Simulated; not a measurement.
# Electrostatic potential of three layers of 1T-CoCl₂

Three layers of 1T-CoCl₂ between vacuum on both sides (PBE-D3(BJ), 12 × 12 k-points in the plane). The curve is the electrostatic potential energy of an electron, averaged over planes parallel to the surface; zero is the Fermi level.

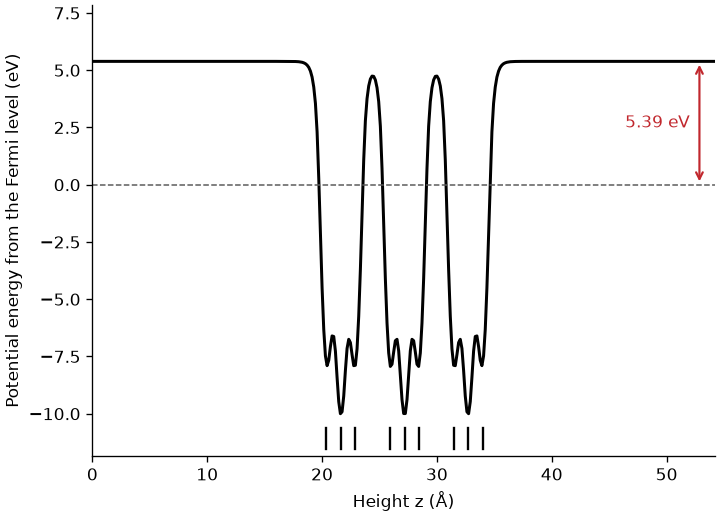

Away from the layers the potential is flat, and its height above the Fermi level is the work function: 5.39 eV on both faces. The ticks at the foot mark the nine atomic layers, 13.6 Å from the first to the last. Near the atoms the curve depends on how their cores are smoothed; only its flat parts count here. Whether such a sheet can be made isn't tested here.

Unless a measurement is named, the values are calculated.

Measured cost: 3.5 min on 4 threads of Intel Xeon Platinum 8488C (Sapphire Rapids), shared host (cell relaxation, PBE-D3(BJ), spin-polarised, CoCl2, 9 atoms, k-mesh 12×12×1, cutoff 420 eV).
